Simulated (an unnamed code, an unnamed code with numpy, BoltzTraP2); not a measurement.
# Carriers in AlGaAs2 (invented, started as CuAu-ordered zincblende), part 2 of 3

Wanted: the gap, valleys, effective masses and constant-relaxation-time transport of AlGaAs2 (invented, started as CuAu-ordered zincblende).

unnamed code; DFT PBEsol, scalar-relativistic, plane waves, PAW.

So far, gap on the ground-state mesh (eV): step 2 (a first look on a coarse mesh) 1.07; step 3 (relaxation) 1.01; step 4 (tighter thresholds) 1.01. The relaxed cell has a = 4.010, c = 5.662 Å (conventional setting).

## 5. Bands over the whole zone

Transport needs the bands over the whole zone. They are solved at fixed density on 14×14×10 points, with empty bands.

Input file input.yaml:

```yaml
crystal:
  lattice:
    - [4.0097788811, 0.0, 0.0]
    - [0.0, 4.0097788811, 0.0]
    - [0.0, 0.0, 5.6622563322]
  atoms:
    - { symbol: Al, position: [0.0, 0.0, 0.0] }
    - { symbol: Ga, position: [0.5, 0.5, 0.5] }
    - { symbol: As, position: [0.0, 0.5, 0.2498308781] }
    - { symbol: As, position: [0.5, 0.0, 0.7501691219] }
kpoints:
  mp_grid: { grid: [8, 8, 6] }
  band_path:
    path:
      - [[0.0, 0.0, 0.0], [0.0, 0.5, 0.0], [0.5, 0.5, 0.0], [0.0, 0.0, 0.0], [0.0, 0.0, 0.5], [0.0, 0.5, 0.5], [0.5, 0.5, 0.5], [0.0, 0.0, 0.5]]
      - [[0.0, 0.5, 0.0], [0.0, 0.5, 0.5]]
      - [[0.5, 0.5, 0.0], [0.5, 0.5, 0.5]]
    npoints: 8
hamiltonian:
  xc: pbesol
scf:
  occupations: { method: gaussian, width: 0.01 }
  n_extra_bands: 10
output:
  eigenvalues: true
  boltztrap: { nscf_kmesh: [14, 14, 10] }
checkpoint:
  read: start.run
  write: ck
  compress: false
  write_wavefunctions: false
  write_every: 100000
```

Run with:

```console
> dft run input.yaml --threads 2 --pin off --max-ram 5120MiB --backend cpu --events-out ev --progress --plain --runs-dir out
```

Numbers of over 12 decimals in the logs are rounded to 6 here.

The program printed:

```text
Warning: checkpoint.read: basis.xc_grid differs: saved 2, current 1 (points along each axis for each point of the dense box; where the key is left out runs that use forces, runs that use the stress, dielectric runs by a finite field, finite-displacement phonons, runs of phonons.displacement_patterns under a GGA or a meta-GGA, phonons by method: dfpt, dielectric runs by the response, runs on support functions, runs on [...]
[...]
Crystal: 4 atoms, lattice volume = 91.040 Å³
Basis set: ecut = 420 eV, 1787 PW (Γ)
Bands: 33, of which v1, the nominal top of the filled ones, is band 23 counted from 1 (22 counted from 0)
Symmetry: 8 space group operations
[...]
k-points: 60 of 384 (time reversal used)
[...]
SCF iter   3: F=-13895.284119 eV  HF=-13895.284119 eV  |F-HF|=1.96e-10  |Δ(HF+E_count)|=  1.78e-10  Δρ=4.92e-7  dr2=3.15e-10  ethr=1.16e-12  ⟨swp⟩=1.0  Hψ=4652  notcnv=0
SCF 1 converged in 3 iterations: F = -13895.284119 eV  dr2 = 3.15e-10
[...]
NSCF: frozen V_eff on 75 k-points
[...]
SCF converged after 3 iterations
Free energy (F): -13895.284119 eV
[...]
Internal energy: -13895.284119 eV  (E = F + TS)
E sigma→0 (E₀):  -13895.284119 eV
Fermi energy:    7.588808 eV
[...]
--- Band table (eV; the first three rows and the last of 60) ---
  k-point 0: bands = [... 19 lower, 4.6638, 7.0445, 7.0848, 7.0848, 8.0928, 8.4967, 9.1629, 11.0651, ... 6 higher]
  k-point 1: bands = [... 19 lower, 4.7685, 6.0868, 6.8001, 6.8001, 8.4125, 9.0679, 9.5483, 10.7097, ... 6 higher]
  k-point 2: bands = [... 19 lower, 5.0738, 5.0738, 6.2005, 6.2005, 8.7211, 9.7629, 10.0243, 10.5299, ... 6 higher]
  k-point 59: bands = [... 19 lower, 3.6393, 3.8174, 4.0003, 4.0003, 11.4840, 11.4840, 11.8809, 12.4871, ... 6 higher]
```

The job ended after 9.7 s (2 threads of AMD EPYC 9R45, shared host; peak memory 0.62 GiB).

The electronic bands at the labelled points (eV, zero at the Fermi level of the run; v1 is the highest filled band, c1 the lowest empty one):

```csv
point,v4,v3,v2,v1,c1,c2,c3,c4
Γ,-2.92,-0.54,-0.50,-0.50,0.50,0.91,1.57,3.48
X,-3.62,-3.62,-1.57,-1.55,2.36,2.63,5.04,5.18
M,-2.94,-2.92,-2.92,-2.89,0.85,0.85,0.94,1.88
Γ,-2.92,-0.54,-0.50,-0.50,0.50,0.91,1.57,3.48
Z,-2.12,-2.12,-1.91,-1.91,1.48,1.88,2.92,3.00
R,-1.52,-1.51,-1.45,-1.43,0.51,1.48,3.95,3.96
A,-3.95,-3.77,-3.59,-3.59,3.90,3.90,4.29,4.90
Z,-2.12,-2.12,-1.91,-1.91,1.48,1.88,2.92,3.00
jump to X,-3.62,-3.62,-1.57,-1.55,2.36,2.63,5.04,5.18
R,-1.52,-1.51,-1.45,-1.43,0.51,1.48,3.95,3.96
jump to M,-2.94,-2.92,-2.92,-2.89,0.85,0.85,0.94,1.88
A,-3.95,-3.77,-3.59,-3.59,3.90,3.90,4.29,4.90
```

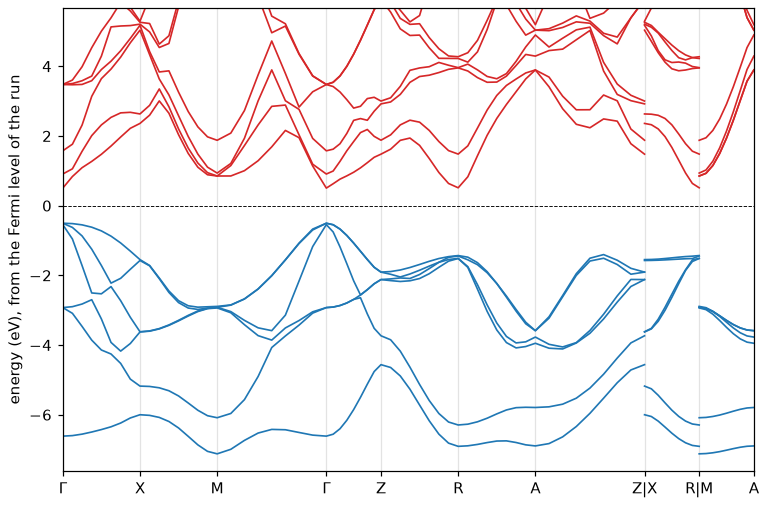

Electronic bands along the path; lines of filled and empty bands in two colours.

On this path the gap is direct, 1.01 eV, with the valence top at Γ and the conduction bottom at Γ.

## 6. Curvature at the band edges

The curvature is taken from levels at small steps around each extremum, in 13 directions and at two step lengths.

input.yaml, the sections that differ from step 5:

```yaml
kpoints:
  mp_grid: { grid: [8, 8, 6] }
output:
  eigenvalues: true
  eigenstates:
    kpoints:
      - [0.0, 0.0, 0.0]
      - [0.005105409, 0.0, 0.0]
      - [0.0, 0.005105409, 0.0]
      - [0.0, 0.0, 0.007209409]
      - [0.003610069, 0.003610069, 0.0]
      - [0.003610069, -0.003610069, 0.0]
      - [0.003610069, 0.0, 0.005097822]
      - [0.003610069, 0.0, -0.005097822]
      [... 204 more points cut here ...]
# crystal, hamiltonian, scf, checkpoint: as in step 5
```

The program printed:

```text
[...]
Crystal: 4 atoms, lattice volume = 91.040 Å³
Basis set: ecut = 420 eV, 1787 PW (Γ)
Bands: 33, of which v1, the nominal top of the filled ones, is band 23 counted from 1 (22 counted from 0)
Symmetry: 8 space group operations
[...]
k-points: 60 of 384 (time reversal used)
[...]
SCF iter   3: F=-13895.284119 eV  HF=-13895.284119 eV  |F-HF|=1.96e-10  |Δ(HF+E_count)|=  1.78e-10  Δρ=4.92e-7  dr2=3.15e-10  ethr=1.16e-12  ⟨swp⟩=1.0  Hψ=4652  notcnv=0
SCF 1 converged in 3 iterations: F = -13895.284119 eV  dr2 = 3.15e-10
[...]
SCF converged after 3 iterations
Free energy (F): -13895.284119 eV
[...]
Internal energy: -13895.284119 eV  (E = F + TS)
E sigma→0 (E₀):  -13895.284119 eV
Fermi energy:    7.588808 eV
[...]
--- Band table (eV; the first three rows and the last of 60) ---
  k-point 0: bands = [... 19 lower, 4.6638, 7.0445, 7.0848, 7.0848, 8.0928, 8.4967, 9.1629, 11.0651, ... 6 higher]
  k-point 1: bands = [... 19 lower, 4.7685, 6.0868, 6.8001, 6.8001, 8.4125, 9.0679, 9.5483, 10.7097, ... 6 higher]
  k-point 2: bands = [... 19 lower, 5.0738, 5.0738, 6.2005, 6.2005, 8.7211, 9.7629, 10.0243, 10.5299, ... 6 higher]
  k-point 59: bands = [... 19 lower, 3.6393, 3.8174, 4.0003, 4.0003, 11.4840, 11.4840, 11.8809, 12.4871, ... 6 higher]
```

Run time: 8.9 s. Hardware: 2 threads; peak memory 0.61 GiB; 18 s of CPU time.

This step gave:

```yaml
gap: 1.008 eV
least_direct_gap_at_the_extrema: 1.008 eV
```

Principal masses from central differences at 0.008 and 0.03 1/Å; none where several bands meet, where no mass tensor could be fitted or where the gap at the point is too small for a parabola. Band extrema:

```csv
band,point,k1,k2,k3,valleys in the zone,degeneracy,E - E_VBM (eV),direct gap there (eV),m1 (m_e),m2 (m_e),m3 (m_e),DOS mass of one valley (m_e),conductivity mass (m_e),non-parabolicity (1/eV)
conduction,Γ,0,0,0,1,1,1.008,1.008,0.0683,0.0683,0.105,0.0787,0.0772,1.5
conduction,R,0,-0.5,-0.5,2,1,1.017,1.945,0.0973,0.138,0.283,0.156,0.142,0.68
conduction,M,-0.5,-0.5,0,1,2,1.355,3.742,-,-,-,-,-,-
valence,Γ,0,0,0,1,2,0,1.008,-,-,-,-,-,-
```

Cartesian directions of the cell. Directional masses, by row:

```csv
band,point,branch from the edge,offset from the edge (eV),m along 100 (m_e),m along 010 (m_e),m along 001 (m_e),m along 110 (m_e),m along 101 (m_e),m along 011 (m_e),m along 111 (m_e)
conduction,Γ,1,0,0.0683,0.0683,0.105,0.0683,0.0827,0.0827,0.0772
conduction,R,1,0,0.0973,0.283,0.138,0.145,0.114,0.185,0.142
conduction,M,1,0,-,-,0.233,-,0.559,0.559,19.2
conduction,M,2,0,0.378,0.378,0.233,0.233,0.288,0.288,0.234
conduction,M,3,0.0841,0.157,0.157,0.203,0.157,0.176,0.176,0.169
valence,Γ,1,0,3.33,3.33,0.408,0.406,0.728,0.728,0.407
valence,Γ,2,0,0.0578,0.0578,0.408,0.0659,0.105,0.105,0.0947
valence,Γ,3,0.0402,0.458,0.458,0.0735,0.458,0.121,0.121,0.157
```

Band alignment, in eV, zero at the valence-band maximum:

```csv
,energy (eV)
conduction Γ,1.01
conduction R,1.02
conduction M,1.35
conduction M,1.35
conduction M,1.44
valence Γ,0.00
valence Γ,0.00
valence Γ,-0.04
```

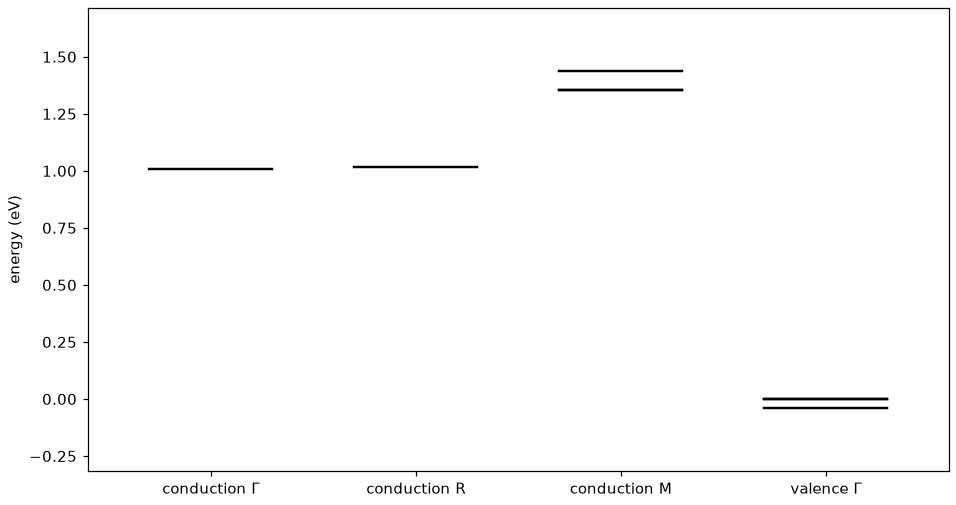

Band alignment.

The refined gap is 1.008 eV, within a few meV of the value on the ground-state mesh.

## 7. Transport from the interpolated bands

The bands are interpolated by star functions and summed on a fine mesh. With rigid bands and one relaxation time τ, the Seebeck coefficient is free of τ and the conductivities scale with it.

This step: DFT PBEsol, scalar-relativistic, plane waves, PAW (unnamed code with numpy post-processing).

This step gave:

```
hole density-of-states mass at 300 K     : 1.25 m_e, all valleys
electron density-of-states mass at 300 K : 0.239 m_e, all valleys; rough where light
gap used                                 : 1.008 eV
```

Rigid bands, constant relaxation time; rows that the mesh does not resolve are left out; y agrees with x. Transport, by row, the first 40 of 42 rows:

```csv
T (K),"doping (cm^-3, + holes)",mu - E_VBM (eV),S x (uV/K),S z (uV/K),sigma/tau x (1/(Ω m s)),sigma/tau z (1/(Ω m s)),kappa_e/tau x (W/(m K s)),kappa_e/tau z (W/(m K s)),S² sigma/tau x (W/(m K² s)),S² sigma/tau z (W/(m K² s)),"R_H, B along z (cm³/C)",Lorenz number (1e-8 V²/K²),conductivity mass (m_e),minority/majority carriers,mean S with tau ~ 1/DOS (uV/K)
300,-1.00e21,1.527,-37,-39.1,8.98e19,7.14e19,6.63e14,5.23e14,1.23e11,1.09e11,-0.00456,2.46,0.337,7.90e-28,-13.1
300,-3.00e20,1.37,-42.9,-53.5,3.76e19,2.54e19,2.87e14,2.09e14,6.90e10,7.27e10,-0.0169,2.6,0.252,1.10e-24,31
300,1.00e17,0.1513,748.7,730.1,5.32e15,5.05e15,3.55e10,3.56e10,2.98e9,2.69e9,35.5,2.27,0.539,1.20e-13,664
300,1.00e18,0.0916,550.6,532.2,5.32e16,5.04e16,3.56e11,3.55e11,1.61e10,1.43e10,3.56,2.27,0.539,1.20e-15,465.9
300,3.00e18,0.0627,456.5,438.6,1.60e17,1.51e17,1.07e12,1.07e12,3.34e10,2.90e10,1.19,2.27,0.538,1.30e-16,372.2
300,1.00e19,0.0299,354.8,338.5,5.37e17,5.00e17,3.58e12,3.55e12,6.76e10,5.73e10,0.358,2.27,0.537,1.10e-17,271.6
300,3.00e19,-0.0031,265.9,253.7,1.63e18,1.48e18,1.08e13,1.06e13,1.16e11,9.50e10,0.122,2.27,0.535,1.00e-18,186.5
300,1.00e20,-0.048,178.5,175.5,5.62e18,4.83e18,3.62e13,3.37e13,1.79e11,1.49e11,0.0401,2.2,0.526,5.30e-20,115.7
300,3.00e20,-0.1074,107.2,112.2,1.76e19,1.51e19,1.10e14,9.79e13,2.02e11,1.90e11,0.0153,2.1,0.504,1.80e-21,78.7
300,1.00e21,-0.2302,45.2,48.1,5.76e19,5.36e19,3.96e14,3.65e14,1.18e11,1.24e11,0.00468,2.28,0.501,4.60e-24,30.9
600,-1.00e21,1.515,-69.2,-77.4,8.94e19,7.11e19,1.30e15,1.04e15,4.28e11,4.26e11,-0.00458,2.43,0.338,2.20e-14,-13.6
600,-3.00e20,1.345,-88.4,-96.8,3.58e19,2.55e19,5.62e14,4.33e14,2.79e11,2.39e11,-0.0173,2.67,0.261,2.00e-12,15.6
600,-1.00e20,1.211,-111.4,-105.5,1.52e19,1.10e19,2.27e14,1.76e14,1.89e11,1.23e11,-0.0547,2.54,0.204,7.80e-11,-29.1
600,-3.00e19,1.094,-170.9,-161.1,5.23e18,4.07e18,7.07e13,5.39e13,1.53e11,1.06e11,-0.191,2.24,0.175,2.50e-9,-95.7
600,-1.00e19,1.016,-248.4,-239,1.84e18,1.47e18,2.35e13,1.79e13,1.14e11,8.41e10,-0.585,2.1,0.164,3.40e-8,-173.2
600,-3.00e18,0.9449,-345.2,-336.3,5.65e17,4.56e17,7.04e12,5.33e12,6.74e10,5.16e10,-1.97,2.04,0.16,4.50e-7,-269.7
600,-1.00e18,0.8856,-437.8,-429.1,1.90e17,1.54e17,2.34e12,1.78e12,3.64e10,2.83e10,-5.92,2.02,0.159,4.20e-6,-362.2
600,-1.00e17,0.7654,-634.9,-626.3,1.91e16,1.54e16,2.41e11,1.83e11,7.68e9,6.05e9,-59.3,2.07,0.158,4.30e-4,-559.5
600,1.00e17,0.365,844.1,844.9,5.68e15,5.05e15,8.63e10,7.92e10,4.04e9,3.61e9,42.2,2.56,0.516,4.30e-4,751
600,1.00e18,0.2458,648.9,649.4,5.67e16,5.04e16,6.35e11,6.08e11,2.39e10,2.13e10,4.26,1.91,0.516,4.30e-6,583.1
600,3.00e18,0.1888,554.4,555,1.70e17,1.51e17,1.90e12,1.82e12,5.23e10,4.66e10,1.42,1.91,0.516,4.80e-7,489.1
600,1.00e19,0.1256,451,452,5.68e17,5.04e17,6.33e12,6.05e12,1.15e11,1.03e11,0.428,1.9,0.516,4.20e-8,386.8
600,3.00e19,0.0662,357.5,359.2,1.71e18,1.51e18,1.90e13,1.81e13,2.18e11,1.95e11,0.144,1.9,0.515,4.50e-9,295.9
600,1.00e20,-0.0048,257.3,260.9,5.73e18,5.06e18,6.39e13,5.98e13,3.80e11,3.45e11,0.044,1.89,0.512,3.40e-10,204
600,3.00e20,-0.0849,170.5,176.1,1.74e19,1.54e19,1.97e14,1.81e14,5.04e11,4.79e11,0.0152,1.91,0.506,2.40e-11,132.1
600,1.00e21,-0.2213,89,92.7,5.63e19,5.24e19,7.22e14,6.69e14,4.46e11,4.50e11,0.00466,2.13,0.513,5.20e-13,61.2
900,-1.00e21,1.496,-99.7,-109.8,8.79e19,7.06e19,1.91e15,1.53e15,8.75e11,8.51e11,-0.00461,2.42,0.343,9.80e-10,-12.3
900,-3.00e20,1.309,-132.5,-142.5,3.37e19,2.48e19,7.96e14,6.36e14,5.91e11,5.05e11,-0.0176,2.69,0.275,3.70e-8,-8.4
900,-1.00e20,1.168,-172.4,-172.6,1.36e19,1.00e19,3.20e14,2.60e14,4.05e11,3.00e11,-0.0562,2.68,0.227,6.70e-7,-61.3
900,-3.00e19,1.04,-243.9,-238.6,4.58e18,3.48e18,1.02e14,8.29e13,2.72e11,1.98e11,-0.193,2.53,0.201,1.20e-5,-141.9
900,-1.00e19,0.9421,-326.9,-320.2,1.59e18,1.23e18,3.48e13,2.81e13,1.70e11,1.26e11,-0.588,2.46,0.192,1.20e-4,-227.7
900,-3.00e18,0.8439,-425.3,-418.2,4.86e17,3.77e17,1.10e13,8.92e12,8.79e10,6.59e10,-1.96,2.55,0.188,0.0015,-327.7
900,-1.00e18,0.7581,-511.3,-503,1.65e17,1.28e17,5.25e12,4.38e12,4.32e10,3.25e10,-5.78,3.6,0.187,0.013,-419.7
900,-1.00e17,0.6221,-459.8,-424.5,3.31e16,2.63e16,9.27e12,8.11e12,7.00e9,4.73e9,-24.3,32,-,0.43,-547.6
900,1.00e17,0.5574,-33.5,31.3,2.25e16,1.87e16,1.31e13,1.10e13,25300000,18300000,-18.8,64.6,-,0.43,-529.1
900,1.00e18,0.4219,640.1,652.6,5.96e16,5.34e16,5.74e12,4.63e12,2.44e10,2.28e10,3.5,10.4,0.496,0.013,266.1
900,3.00e18,0.3374,597.9,603.4,1.71e17,1.54e17,4.42e12,3.89e12,6.11e10,5.61e10,1.45,2.85,0.512,0.0015,494.2
900,1.00e19,0.2434,500.6,505.3,5.66e17,5.11e17,9.65e12,9.01e12,1.42e11,1.31e11,0.446,1.91,0.514,1.30e-4,441.9
900,3.00e19,0.1562,407,411.8,1.70e18,1.53e18,2.77e13,2.60e13,2.81e11,2.60e11,0.149,1.83,0.514,1.50e-5,353.5
900,1.00e20,0.056,305,310.1,5.67e18,5.12e18,9.25e13,8.67e13,5.27e11,4.93e11,0.0452,1.83,0.514,1.20e-6,255.3
```

Mean of the diagonal. The Seebeck coefficient by p-type doping:

```csv
p-type doping (cm^-3),300 K (μV/K),600 K (μV/K),900 K (μV/K)
1.0e17,742,844,-11.9
1.0e18,544,649,644
3.0e18,450,555,600
1.0e19,349,451,502
3.0e19,262,358,409
1.0e20,178,258,307
3.0e20,109,172,217
1.0e21,46.2,90.2,128
```

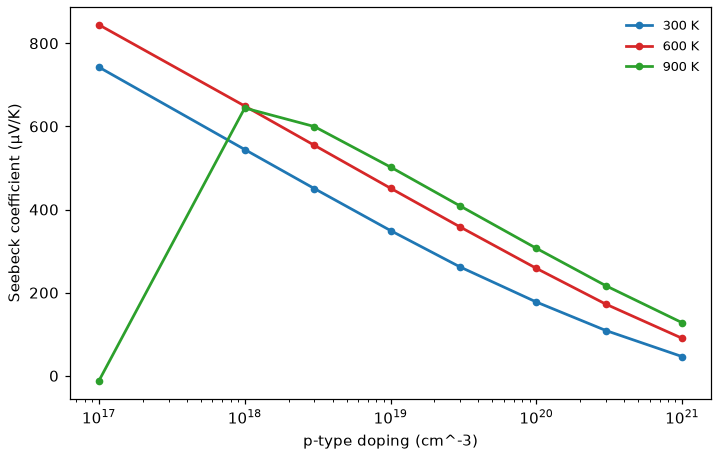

Seebeck coefficient against p-type doping.

The density of states by energy, zero at the valence-band maximum; read off at these points:

```csv
energy (eV),density of states (states/eV/cell)
-1.40,2.84
-1.20,2.85
-1.08,2.96
-1.00,2.58
-0.80,1.60
-0.60,1.32
-0.40,0.91
-0.20,0.559
0.00,0.033
0.20,0
0.40,0
0.60,0
0.80,0
1.00,0
1.20,0.0560
1.40,0.361
1.60,0.631
1.80,1.01
2.00,1.5
2.20,1.96
2.40,2.42
2.46,2.73
```

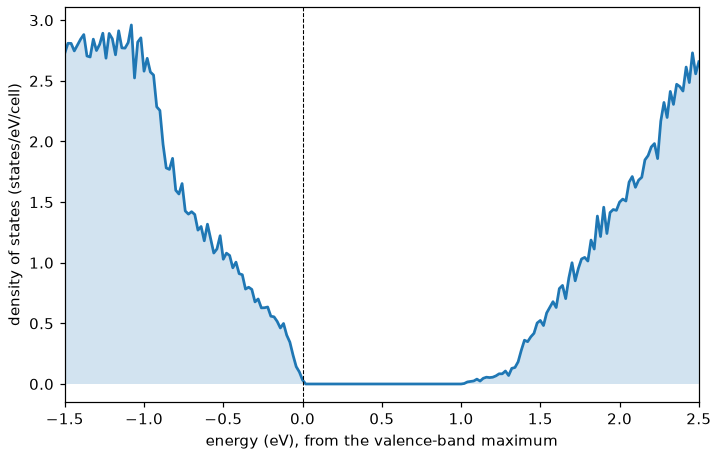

Density of states, plotted against energy.

The hot, lightly doped rows show conduction by both carriers. Its onset is set by the gap, which a semilocal level does not get right.

Settings: bands on 14×14×10 points, 1378 star functions (5 a point), sums on 81×81×55; no shift of the gap.

The thermal density-of-states mass of electrons, 0.24 mₑ, differs from 0.079 mₑ from the curvature and the valley count: further valleys within a few kT add their states.

(Continued in part 3 of 3.)

[Launcher and loader lines and one remark on files are left out of these logs.]

[Logs are printed without paths, hosts, clocks, repeated set-up lines and the standing remarks that a program may print on its own settings, such as how far it seeks lower states.]

[Hosts, paths, dates, database ids (printed as entryN), source tags and the programs' standing remarks are cut or masked in the printed files.]
